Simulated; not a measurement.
# Nb: one candidate structure, part 2 of 4

Aim: relax Nb from this start, alpha-boron type (R-3m, No. 166), and see where it ends.

DFT r2SCAN, scalar-relativistic, plane waves, PAW. Earlier steps stand in the parts before.

## (3) Coarse relaxation

File input.yaml:

```yaml
crystal:
  lattice:
    - [3.4048582722, 1.96579584, 5.8066526585]
    - [-3.4048582722, 1.96579584, 5.8066526585]
    - [0.0, -3.93159168, 5.8066526585]
  atoms:
    - { symbol: Nb, position: [0.01019, 0.65361, 0.01019] }
    - { symbol: Nb, position: [0.01019, 0.01019, 0.65361] }
    - { symbol: Nb, position: [0.65361, 0.01019, 0.01019] }
    - { symbol: Nb, position: [0.98981, 0.34639, 0.98981] }
    - { symbol: Nb, position: [0.34639, 0.98981, 0.98981] }
    - { symbol: Nb, position: [0.98981, 0.98981, 0.34639] }
    - { symbol: Nb, position: [0.22118, 0.6306, 0.22118] }
    - { symbol: Nb, position: [0.22118, 0.22118, 0.6306] }
    - { symbol: Nb, position: [0.6306, 0.22118, 0.22118] }
    - { symbol: Nb, position: [0.77882, 0.3694, 0.77882] }
    - { symbol: Nb, position: [0.3694, 0.77882, 0.77882] }
    - { symbol: Nb, position: [0.77882, 0.77882, 0.3694] }
basis:
  ecutwfc: 500
kpoints:
  mp_grid: { grid: [3, 3, 3] }
hamiltonian:
  xc: r2scan
scf:
  occupations: { method: gaussian, width: 0.1 }
  lower_state_search: "off"
output:
  forces: true
  stress: true
  eigenvalues: true
relax:
  adjacent_minimum: "off"
  f_tol: 0.04
  max_steps: 70
  cell: { stress_tol: 0.4 }
```

The log of the run:

```text
Warning: RAYON_NUM_THREADS=4 ignored (pool sized by the plan → 4); use --threads N
Engine: dft, x86_64-unknown-linux-gnu
Pseudopotentials: kind: paw
Pseudopotential: Nb, paw, valence charge 13, recommended cutoff 500 eV (meta_gga), Nb.paw
Functional definition: r2SCAN
  parameter k0 = 0.174
  parameter k1 = 0.065
  parameter a1 = 4.9479
  exchange = r2scan_x(k0 = k0, k1 = k1, a1 = a1)
  correlation = r2scan_c
Crystal: 12 atoms, lattice volume = 233.192 Å³
Basis set: ecut = 500 eV, 5961 PW (Γ), exchange–correlation on 216×216×216 points (64 copies of the dense FFT grid, shifted against one another)
Bands: 94, of which v1, the nominal top of the filled ones, is band 78 counted from 1 (77 counted from 0)
Symmetry: 12 space group operations
Space group: R-3m (ITA 166), of the structure as read, at distance tolerance 6.2e-5 Å
k-points: 6 of 27
Non-local potential: Nb, projectors of the file, l = 0: 3, l = 1: 2, l = 2: 2, l = 3: 1
PAW form: soft (Blöchl's): semilocal exchange-correlation on the pseudo side does not see the compensation charge
PAW frozen core: Nb, regenerated for the run's functional (the file was generated under x = pbe(κ = 0.804, μ = 0.2195149727645171), c = pbe(β = 0.06672455060314922))
PAW one-centre angular grid: Nb, 590 points (default); XC on 160 Gauss nodes
Initial density: superposition of atomic densities (neutral atoms: chi_scale 0, normalization atom), corrected by the library's trained network
Initial wavefunctions: pseudopotential atomic-orbital guess
Functional: x = r2scan, c = r2scan; τ floored in thin density (d = 2e-4 eV/Å³)
SCF iter   1: F=-54735.642352 eV  HF=-54735.550660 eV  |F-HF|=9.17e-2  |Δ(HF+E_count)|=         —  Δρ=1.46e-2  dr2=3.35e-1  dr2_τ=3.80e-1  ethr=1.77e-3  ⟨swp⟩=7.7  Hψ=2510  notcnv=0
preconditioner: auto → LDOS  [metal: Δε(μ)=0.030 eV  Ē_g=3.718 eV  σ=0.100 eV  W_gap=0.17  n_scr=58 (ndim 8)  ℏωp=18.8 eV  f_vac=0.022  D(μ)=11.97/eV (n_scr^D=112)  β→1.0]
SCF iter   2: F=-54735.640205 eV  HF=-54735.782717 eV  |F-HF|=1.43e-1  |Δ(HF+E_count)|=   2.32e-1  Δρ=6.84e-3  dr2=1.98e-1  dr2_τ=2.21e-2  ethr=2.14e-4  ⟨swp⟩=2.0  Hψ=1138  notcnv=0  defer=51
SCF iter   3: F=-54735.739766 eV  HF=-54735.770456 eV  |F-HF|=3.07e-2  |Δ(HF+E_count)|=   1.23e-2  Δρ=2.68e-3  dr2=4.35e-2  dr2_τ=1.40e-3  ethr=1.27e-4  ⟨swp⟩=2.0  Hψ=951  notcnv=0  defer=51
SCF iter   4: F=-54735.765447 eV  HF=-54735.766798 eV  |F-HF|=1.35e-3  |Δ(HF+E_count)|=   3.66e-3  Δρ=1.23e-3  dr2=4.86e-3  dr2_τ=2.82e-4  ethr=2.79e-5  ⟨swp⟩=2.0  Hψ=821  notcnv=0  defer=51
SCF iter   5: F=-54735.767738 eV  HF=-54735.767505 eV  |F-HF|=2.33e-4  |Δ(HF+E_count)|=   7.07e-4  Δρ=5.19e-4  dr2=4.62e-4  dr2_τ=2.79e-5  ethr=3.11e-6  ⟨swp⟩=2.3  Hψ=875  notcnv=0  defer=51
SCF iter   6: F=-54735.767891 eV  HF=-54735.767849 eV  |F-HF|=4.26e-5  |Δ(HF+E_count)|=   3.44e-4  Δρ=2.10e-4  dr2=7.41e-5  dr2_τ=6.38e-6  ethr=2.96e-7  ⟨swp⟩=2.0  Hψ=878  notcnv=0  defer=51
SCF iter   7: F=-54735.767705 eV  HF=-54735.767701 eV  |F-HF|=4.34e-6  |Δ(HF+E_count)|=   1.48e-4  Δρ=5.86e-5  dr2=5.33e-6  dr2_τ=3.14e-7  ethr=4.75e-8  ⟨swp⟩=2.7  Hψ=1049  notcnv=0  defer=51
SCF iter   8: F=-54735.767707 eV  HF=-54735.767707 eV  |F-HF|=4.28e-8  |Δ(HF+E_count)|=   6.64e-6  Δρ=1.72e-5  dr2=6.85e-7  dr2_τ=7.22e-8  ethr=3.42e-9  ⟨swp⟩=2.3  Hψ=870  notcnv=0  defer=51
SCF iter   9: F=-54735.767707 eV  HF=-54735.767707 eV  |F-HF|=4.69e-8  |Δ(HF+E_count)|=   2.34e-7  Δρ=4.64e-6  dr2=3.28e-8  dr2_τ=2.50e-9  ethr=6.41e-11  ⟨swp⟩=9.0  Hψ=2773  notcnv=0
SCF 1 converged in 9 iterations: F = -54735.767707 eV  dr2 = 3.28e-8
relax step   1: F+E_penalty+E_count = -54735.76770749 eV  Δ(F+E_penalty+E_count) = +0.000e0 eV  max|allowed force component| = 3.771e0 eV/Å  Δτ_max = 0.0000 Å  P = +44.150 GPa  Ω = 233.192 Å³  (9 SCF iters, dr2 threshold 1.00e-7 eV, accepted)
[... from here on, the SCF cycles and remarks between the steps are left out ...]
relax step   2: F+E_penalty+E_count = -54743.00394045 eV  Δ(F+E_penalty+E_count) = -7.236e0 eV  max|allowed force component| = 1.167e0 eV/Å  Δτ_max = 0.0641 Å  P = +15.973 GPa  Ω = 264.914 Å³  energy of the carried Pulay correction = -1.206e-2 eV  (9 SCF iters, dr2 threshold 1.20e-6 eV, accepted)
relax step   3: F+E_penalty+E_count = -54744.94377805 eV  Δ(F+E_penalty+E_count) = -1.940e0 eV  max|allowed force component| = 5.428e-1 eV/Å  Δτ_max = 0.0620 Å  P = +5.460 GPa  Ω = 283.335 Å³  energy of the carried Pulay correction = -1.838e-2 eV  (8 SCF iters, dr2 threshold 1.20e-6 eV, accepted)
relax step   4: F+E_penalty+E_count = -54745.69884007 eV  Δ(F+E_penalty+E_count) = -7.551e-1 eV  max|allowed force component| = 3.986e-1 eV/Å  Δτ_max = 0.0601 Å  P = +0.772 GPa  Ω = 293.296 Å³  energy of the carried Pulay correction = -2.162e-2 eV  (8 SCF iters, dr2 threshold 1.20e-6 eV, accepted)
relax step   5: F+E_penalty+E_count = -54746.26847319 eV  Δ(F+E_penalty+E_count) = -5.696e-1 eV  max|allowed force component| = 3.095e-1 eV/Å  Δτ_max = 0.0918 Å  P = -0.763 GPa  Ω = 291.545 Å³  energy of the carried Pulay correction = -2.106e-2 eV  (8 SCF iters, dr2 threshold 1.20e-6 eV, accepted)
relax step   6: F+E_penalty+E_count = -54746.77820174 eV  Δ(F+E_penalty+E_count) = -5.097e-1 eV  max|allowed force component| = 3.118e-1 eV/Å  Δτ_max = 0.0836 Å  P = -1.091 GPa  Ω = 284.857 Å³  energy of the carried Pulay correction = -1.888e-2 eV  (8 SCF iters, dr2 threshold 1.20e-6 eV, accepted)
relax step   7: F+E_penalty+E_count = -54747.24351914 eV  Δ(F+E_penalty+E_count) = -4.653e-1 eV  max|allowed force component| = 5.166e-1 eV/Å  Δτ_max = 0.0976 Å  P = +0.325 GPa  Ω = 273.628 Å³  energy of the carried Pulay correction = -1.510e-2 eV  (8 SCF iters, dr2 threshold 1.20e-6 eV, accepted)
relax step   8: F+E_penalty+E_count = -54748.00680961 eV  Δ(F+E_penalty+E_count) = -7.633e-1 eV  max|allowed force component| = 7.495e-1 eV/Å  Δτ_max = 0.1623 Å  P = +2.899 GPa  Ω = 259.824 Å³  energy of the carried Pulay correction = -1.022e-2 eV  (8 SCF iters, dr2 threshold 1.20e-6 eV, accepted)
relax step   9: F+E_penalty+E_count = -54748.58751688 eV  Δ(F+E_penalty+E_count) = -5.807e-1 eV  max|allowed force component| = 1.263e0 eV/Å  Δτ_max = 0.1463 Å  P = +4.343 GPa  Ω = 250.714 Å³  energy of the carried Pulay correction = -6.853e-3 eV  (9 SCF iters, dr2 threshold 1.20e-6 eV, accepted)
relax step  10: F+E_penalty+E_count = -54749.30884922 eV  Δ(F+E_penalty+E_count) = -7.213e-1 eV  max|allowed force component| = 9.428e-1 eV/Å  Δτ_max = 0.0963 Å  P = +1.969 GPa  Ω = 250.989 Å³  energy of the carried Pulay correction = -6.957e-3 eV  (8 SCF iters, dr2 threshold 1.20e-6 eV, accepted)
relax step  11: F+E_penalty+E_count = -54749.47808019 eV  Δ(F+E_penalty+E_count) = -1.692e-1 eV  max|allowed force component| = 4.546e-1 eV/Å  Δτ_max = 0.1072 Å  P = +1.908 GPa  Ω = 249.579 Å³  energy of the carried Pulay correction = -6.424e-3 eV  (8 SCF iters, dr2 threshold 1.20e-6 eV, accepted)
relax step  12: F+E_penalty+E_count = -54749.63233631 eV  Δ(F+E_penalty+E_count) = -1.543e-1 eV  max|allowed force component| = 3.717e-1 eV/Å  Δτ_max = 0.0680 Å  P = +0.499 GPa  Ω = 254.196 Å³  energy of the carried Pulay correction = -8.157e-3 eV  (8 SCF iters, dr2 threshold 1.20e-6 eV, accepted)
relax step  13: F+E_penalty+E_count = -54749.65898365 eV  Δ(F+E_penalty+E_count) = -2.665e-2 eV  max|allowed force component| = 7.982e-2 eV/Å  Δτ_max = 0.0294 Å  P = -0.441 GPa  Ω = 255.747 Å³  energy of the carried Pulay correction = -8.731e-3 eV  (7 SCF iters, dr2 threshold 1.20e-6 eV, accepted)
relax step  14: F+E_penalty+E_count = -54749.66219453 eV  Δ(F+E_penalty+E_count) = -3.211e-3 eV  max|allowed force component| = 2.722e-2 eV/Å  Δτ_max = 0.0060 Å  P = +0.434 GPa  Ω = 254.624 Å³  energy of the carried Pulay correction = -8.315e-3 eV  (6 SCF iters, dr2 threshold 1.20e-6 eV, accepted)
relax step  15: F+E_penalty+E_count = -54749.66380386 eV  Δ(F+E_penalty+E_count) = -1.609e-3 eV  max|allowed force component| = 2.982e-3 eV/Å  Δτ_max = 0.0015 Å  P = +0.008 GPa  Ω = 255.235 Å³  energy of the carried Pulay correction = -8.542e-3 eV  (5 SCF iters, dr2 threshold 1.20e-6 eV, accepted)
relax step  16: F+E_penalty+E_count = -54750.26268008 eV  Δ(F+E_penalty+E_count) = -5.989e-1 eV  max|allowed force component| = 1.159e-1 eV/Å  Δτ_max = 0.0000 Å  P = +2.538 GPa  Ω = 255.235 Å³  stress off target by 7.18e0 GPa  SCF on the basis re-selected at this cell (its energy is not comparable with the rows above)  (8 SCF iters)
relax step  17: F+E_penalty+E_count = -54750.58668916 eV  Δ(F+E_penalty+E_count) = -3.240e-1 eV  max|allowed force component| = 6.027e-2 eV/Å  Δτ_max = 0.0200 Å  P = +1.396 GPa  Ω = 256.875 Å³  energy of the carried Pulay correction = -4.110e-4 eV  (8 SCF iters, dr2 threshold 1.20e-6 eV, accepted)
relax step  18: F+E_penalty+E_count = -54750.85210839 eV  Δ(F+E_penalty+E_count) = -2.654e-1 eV  max|allowed force component| = 6.831e-2 eV/Å  Δτ_max = 0.0240 Å  P = +0.752 GPa  Ω = 257.576 Å³  energy of the carried Pulay correction = -3.960e-4 eV  (7 SCF iters, dr2 threshold 1.20e-6 eV, accepted)
relax step  19: F+E_penalty+E_count = -54751.10657933 eV  Δ(F+E_penalty+E_count) = -2.545e-1 eV  max|allowed force component| = 1.013e-1 eV/Å  Δτ_max = 0.0194 Å  P = +1.313 GPa  Ω = 255.485 Å³  energy of the carried Pulay correction = +8.815e-4 eV  (7 SCF iters, dr2 threshold 1.20e-6 eV, accepted)
relax step  20: F+E_penalty+E_count = -54751.27461071 eV  Δ(F+E_penalty+E_count) = -1.680e-1 eV  max|allowed force component| = 1.215e-1 eV/Å  Δτ_max = 0.0171 Å  P = +0.573 GPa  Ω = 255.995 Å³  energy of the carried Pulay correction = +9.766e-4 eV  (7 SCF iters, dr2 threshold 1.20e-6 eV, accepted)
relax step  21: F+E_penalty+E_count = -54751.27561996 eV  Δ(F+E_penalty+E_count) = -1.009e-3 eV  max|allowed force component| = 3.693e-1 eV/Å  Δτ_max = 0.0398 Å  P = +1.410 GPa  Ω = 255.087 Å³  energy of the carried Pulay correction = +1.718e-3 eV  (8 SCF iters, dr2 threshold 1.20e-6 eV, accepted)
relax step  22: F+E_penalty+E_count = -54751.33541245 eV  Δ(F+E_penalty+E_count) = -5.979e-2 eV  max|allowed force component| = 6.985e-2 eV/Å  Δτ_max = 0.0250 Å  P = -0.554 GPa  Ω = 258.695 Å³  energy of the carried Pulay correction = +3.851e-5 eV  (8 SCF iters, dr2 threshold 1.20e-6 eV, accepted)
relax step  23: F+E_penalty+E_count = -54751.34340026 eV  Δ(F+E_penalty+E_count) = -7.988e-3 eV  max|allowed force component| = 1.563e-2 eV/Å  Δτ_max = 0.0036 Å  P = +0.130 GPa  Ω = 257.235 Å³  energy of the carried Pulay correction = +7.499e-4 eV  (6 SCF iters, dr2 threshold 1.20e-6 eV, accepted)
relax step  24: F+E_penalty+E_count = -54751.35229835 eV  Δ(F+E_penalty+E_count) = -8.898e-3 eV  max|allowed force component| = 1.521e-2 eV/Å  Δτ_max = 0.0000 Å  P = +0.139 GPa  Ω = 257.235 Å³  stress off target by 2.16e-1 GPa  SCF on the basis re-selected at this cell (its energy is not comparable with the rows above)  (6 SCF iters)
basis re-selected at this cell: Δ(F+E_penalty+E_count) = -8.898e-3 eV, ΔP = +0.009 GPa vs the last step (what re-selecting the basis moved, of the pressure what is left beyond the Pulay correction that the steps carried, after the strain that the cell walked since its last selection, with what the two solves' SCF thresholds leave and, on support functions, any second-order correction that the steps lacked; it is no measure of the basis error at this ecutwfc). The dense FFT grid was sized anew with the basis: this SCF ran on 80×80×80 points, the steps before it on 72×72×72, so part of this shift can come from that change (see relax.cell in the input reference). This SCF's stress stands 2.16e-1 GPa from its target on what of the cell is left free (relax.cell.stress_tol is 4.00e-1 GPa) and its largest allowed force component is 1.52e-2 eV/Å (relax.f_tol is 4.00e-2 eV/Å): within both
SCF converged after 6 iterations
Free energy (F): -54751.352298 eV
Harris-Foulkes:  -54751.352298 eV  (|F-HF|=5.88e-9)
Internal energy: -54751.299029 eV  (E = F + TS)
E sigma→0 (E₀):  -54751.325663 eV
Entropy (-TS):   -0.053270 eV (-4.439 meV/atom)
Fermi energy:    14.486142 eV
--- Per-component energies (eV) ---
  E_band       = -1478.319813
  E_kinetic    = 4729.936327
  E_local      = -11189.910516  (includes V_loc(G=0)·N_el)
  E_nonlocal   = 1453.696725
  E_hartree    = 3743.307551
  E_xc         = -2027.522458
  E_vxc        = -2830.578185  (∫ρ·V_xc dr)
  E_paw        = -37088.839725  (= ΣΔE_a)
  E_vpaw       = -1307.961584  (= ΣTr[D̂ρ^β])
  E_aug_tail   = 0.000051  (compensation charges beyond the density's cutoff)
  E_vtau       = 179.884304  (kinetic-family band-sum trace: ∫τ·v_τ [+ j·A + Jᵃ·Aᵃ] dr)
  E_ewald      = -14369.657815
  E_core_change = -2.309168  (= ΣΔE_core)
  E_smearing   = -0.053270  (= −TS)
  E_closure    = -0.000000  (closes the sum)
  Σ components = -54751.352298   (vs F -54751.352298, Δ=0.00e0)
--- Forces (eV/Å), atoms counted from 1 ---
  atom   1  Nb    -0.01316977     0.00760357     0.00742578
  atom   2  Nb     0.00000000    -0.01520714     0.00742578
  atom   3  Nb     0.01316977     0.00760357     0.00742578
  atom   4  Nb     0.01316977    -0.00760357    -0.00742578
  atom   5  Nb    -0.01316977    -0.00760357    -0.00742578
  atom   6  Nb    -0.00000000     0.01520714    -0.00742578
  atom   7  Nb    -0.00568294     0.00328105     0.00665889
  atom   8  Nb    -0.00000000    -0.00656210     0.00665889
  atom   9  Nb     0.00568294     0.00328105     0.00665889
  atom  10  Nb     0.00568294    -0.00328105    -0.00665889
  atom  11  Nb    -0.00568294    -0.00328105    -0.00665889
  atom  12  Nb     0.00000000     0.00656210    -0.00665889
  max |Σ_I F_I| component: 8.67e-18 eV/Å
--- Stress (GPa, compression-positive) ---
        0.100794       0.000000      -0.000000
        0.000000       0.100794      -0.000000
       -0.000000      -0.000000       0.216023
  P = ⅓ Tr σ = 0.1392 GPa (1.392 kbar)
--- Band table (eV; the first three rows and the last of 6) ---
  k-point 0: bands = ["-41.9749", "-41.8779", "-41.8513", "-41.7469", "-41.6579", "-41.6579", "-41.6062", "-41.6062", "-41.5442", "-41.5442", "-41.5289", "-41.5289", "-18.3165", "-18.3044", "-18.1376", "-18.0982", "-17.9040", "-17.7551", "-17.7551", "-17.7222", "-17.7222", "-17.5690", "-17.5690", "-17.5659", "-17.5659", "-17.2671", "-17.2671", "-17.2445", "-17.2399", "-17.1047", "-17.1047", "-16.7887", "-16.7272", "-16.7272", "-16.6843", "-16.6125", "-16.6125", "-16.6065", "-16.5981", "-16.4763", "-16.3754", "-16.3754", "-16.3399", "-16.3399", "-16.3282", "-16.3282", "-16.3114", "-16.3114", "8.7641", "9.8717", "10.0320", "10.5351", "10.6592", "10.6992", "11.1318", "11.7159", "11.7159", "11.7390", "11.7390", "11.7512", "11.8218", "11.8218", "11.8893", "12.0804", "12.4680", "12.4680", "12.8472", "12.8472", "12.8672", "12.8672", "12.9023", "13.2787", "13.3740", "13.7227", "13.7227", "13.9401", "13.9401", "14.7942", "14.7942", "15.3413", "15.8586", "15.8586", "16.2703", "16.3305", "16.3820", "17.0197", "17.4678", "17.4678", "17.6233", "17.6233", "17.6433", "17.6433", "17.6448", "17.9019"]
[... 3 lines left out ...]
--- Relaxed structure (22 steps of the walk, 22 accepted, 2 SCFs on fresh bases) ---
  F+E_penalty+E_count = -54751.35229835 eV   max|allowed force component| = 1.521e-2 eV/Å   (the final SCF, on the basis selected at the relaxed cell)
  cell:  # Å, volume = 257.2348 Å³
    - [2.7392063671563975, 1.5814815334436823, 9.896681386344213]
    - [-2.7392063671563975, 1.5814815334436823, 9.896681386344213]
    - [1.2174655507565406e-32, -3.1629630668873663, 9.896681386344213]
  atoms:
    - { symbol: Nb, position: [0.04667785262039226, 0.5453899048135368, 0.04667785262039234] }
    - { symbol: Nb, position: [0.04667785262039231, 0.04667785262039231, 0.5453899048135368] }
    - { symbol: Nb, position: [0.5453899048135367, 0.04667785262039231, 0.04667785262039234] }
    - { symbol: Nb, position: [0.9533221473796079, 0.45461009518646345, 0.9533221473796081] }
    - { symbol: Nb, position: [0.45461009518646345, 0.953322147379608, 0.9533221473796081] }
    - { symbol: Nb, position: [0.9533221473796077, 0.9533221473796077, 0.4546100951864635] }
    - { symbol: Nb, position: [0.20788556379524947, 0.7056664935728425, 0.20788556379524956] }
    - { symbol: Nb, position: [0.20788556379524956, 0.20788556379524956, 0.7056664935728425] }
    - { symbol: Nb, position: [0.7056664935728425, 0.20788556379524947, 0.20788556379524956] }
    - { symbol: Nb, position: [0.7921144362047506, 0.29433350642715767, 0.7921144362047507] }
    - { symbol: Nb, position: [0.29433350642715767, 0.7921144362047506, 0.7921144362047507] }
    - { symbol: Nb, position: [0.7921144362047506, 0.7921144362047506, 0.2943335064271579] }
```

Wall time 2.5 min (4 threads of an x86-64 CPU, shared host); peak memory 3.1 GiB.

The steps of the relaxation:

```
step  E - E(step 1) (eV/cell)  largest force component (eV/Å)  pressure (GPa)  volume (Å³)
   1                   0.0000                          3.7709           44.15       233.19
   2                  -7.2362                          1.1667           15.97       264.91
   3                  -9.1761                          0.5428            5.46       283.33
   4                  -9.9311                          0.3986            0.77       293.30
   5                 -10.5008                          0.3095           -0.76       291.55
   6                 -11.0105                          0.3118           -1.09       284.86
   7                 -11.4758                          0.5166            0.32       273.63
   8                 -12.2391                          0.7495            2.90       259.82
   9                 -12.8198                          1.2630            4.34       250.71
  10                 -13.5411                          0.9428            1.97       250.99
  11                 -13.7104                          0.4546            1.91       249.58
  12                 -13.8646                          0.3717            0.50       254.20
  13                 -13.8913                          0.0798           -0.44       255.75
  14                 -13.8945                          0.0272            0.43       254.62
  15                 -13.8961                          0.0030            0.01       255.24
  16                 -14.4950                          0.1159            2.54       255.24
  17                 -14.8190                          0.0603            1.40       256.87
  18                 -15.0844                          0.0683            0.75       257.58
  19                 -15.3389                          0.1013            1.31       255.49
  20                 -15.5069                          0.1215            0.57       255.99
  21                 -15.5079                          0.3693            1.41       255.09
  22                 -15.5677                          0.0698           -0.55       258.69
  23                 -15.5757                          0.0156            0.13       257.23
  24                 -15.5846                          0.0152            0.14       257.23
```

Step 1 is the start. Steps 16, 24 each repeat the geometry before them on a plane-wave basis chosen anew, so the energy can jump there without any move.

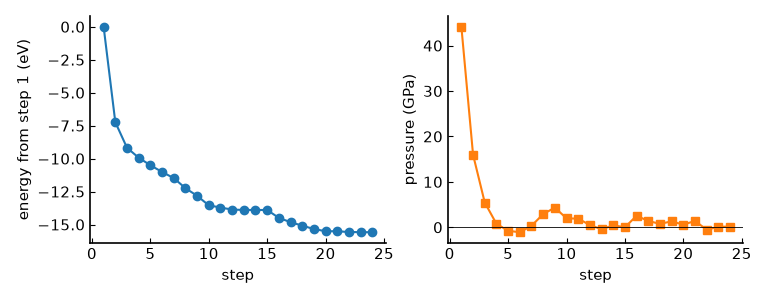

Energy and pressure along the relaxation.

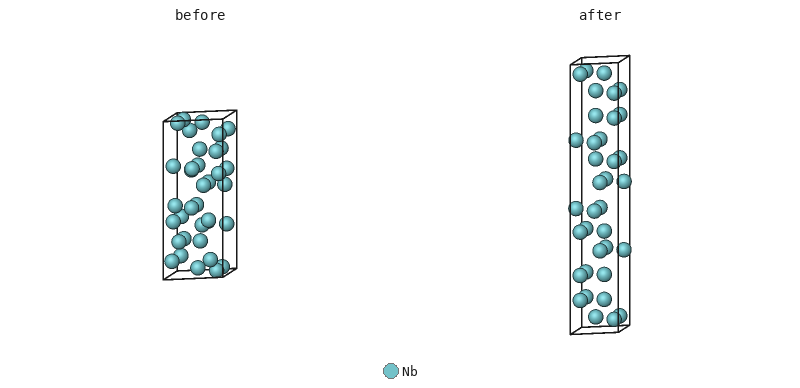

The structure before (left) and after (right) the relaxation, drawn at the same scale.

Lengths and angles in the start's conventional setting:

|  | before | after | change |
| --- | --- | --- | --- |
| a (Å) | 6.810 | 5.478 | -19.6 % |
| b (Å) | 6.810 | 5.478 | -19.6 % |
| c (Å) | 17.420 | 29.690 | +70.4 % |
| volume (Å³/atom) | 19.43 | 21.44 | +10.3 % |
| shortest distance (Å) | 2.314 | 2.727 | +17.8 % |
| space group (0.01 Å) | R-3m | R-3m | same |

The run keeps the 12 symmetry operations of the start, so it could not have lowered the symmetry.

(Continued in part 3 of 4.)
